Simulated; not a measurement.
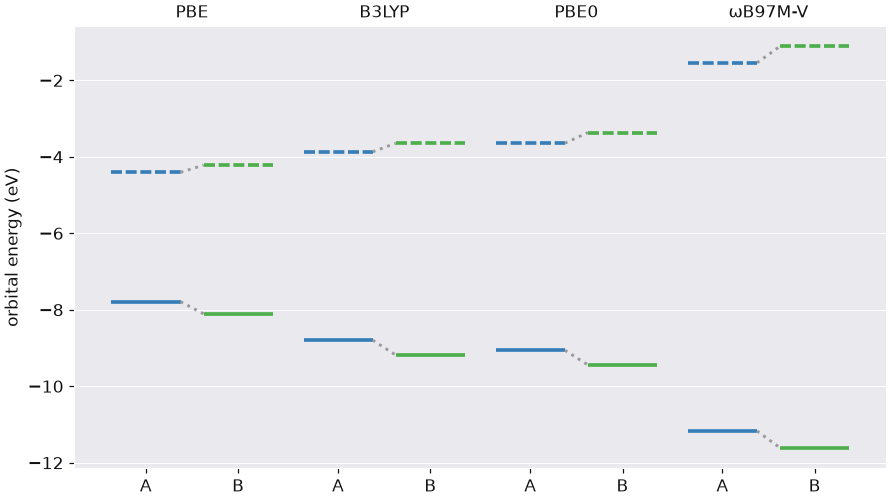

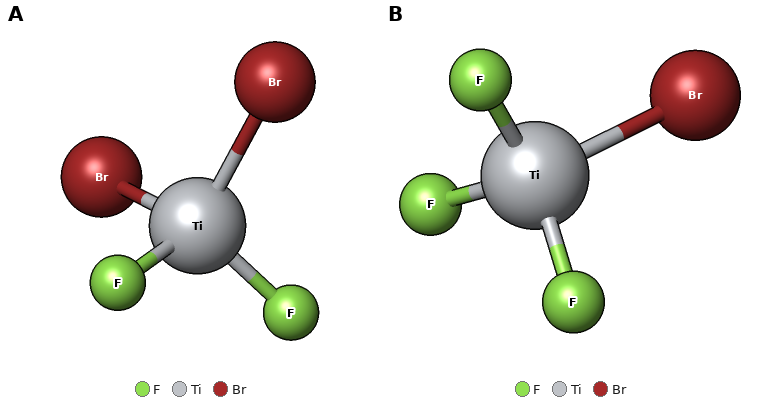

One change: A, TiBr₂F₂ (SMILES [F][Ti]([F])([Br])[Br]), becomes B, TiBrF₃ (SMILES [F][Ti]([F])([F])[Br]). Br on Ti is replaced by F. HOMO (solid) and LUMO (dashed) computed in def2-TZVPP at PBE0-D4/def2-TZVP geometries, both minima by their frequencies, gas phase.

What does the change do to HOMO and LUMO?

Answer. PBE: the HOMO falls by 0.32 eV, the LUMO rises by 0.19 eV, and the separation goes from 3.38 to 3.89 eV. B3LYP: the HOMO falls by 0.39 eV, the LUMO rises by 0.22 eV, and the separation goes from 4.93 to 5.54 eV. PBE0: the HOMO falls by 0.38 eV, the LUMO rises by 0.28 eV, and the separation goes from 5.42 to 6.08 eV. ωB97M-V: the HOMO falls by 0.44 eV, the LUMO rises by 0.43 eV, and the separation goes from 9.63 to 10.50 eV.

Do the functionals agree on the effect?

Answer. They agree on the direction for both levels; the HOMO shift lies between −0.44 and −0.32 eV and the LUMO shift between 0.19 and 0.43 eV, while the separations themselves differ by up to 6.6 eV between functionals.
